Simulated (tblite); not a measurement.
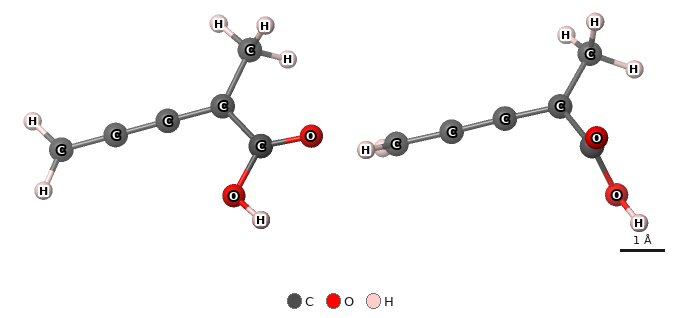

Two geometries of C$_{6}$H$_{6}$O$_{2}$, drawn at one scale. One is the start of a relaxation, the other its converged end. A ball-and-stick model, seen at a tilt.

All numbers below come from tblite, GFN2-xTB geometry optimisation, gas phase. 

> Which one is relaxed?

The left one is the relaxed one. The atom that moves furthest after the best rigid fit is an O atom (1.69 Å). Largest moves by element: O 1.69 Å, H 1.16 Å, C 0.26 Å. Near-neighbour distances that change, for instance: C–O 1.264 → 1.207 Å, H–O 1.017 → 0.970 Å, C–H 1.124 → 1.089 Å, C–O 1.376 → 1.345 Å. Bond angles that change, for instance: C–O–H 118.1° → 109.5°, H–C–H 122.3° → 117.2°, C–C–H 104.7° → 109.5°. Groups turn about C–C by about 85°. Over 160 geometry steps the energy falls by 138.0 kJ/mol.
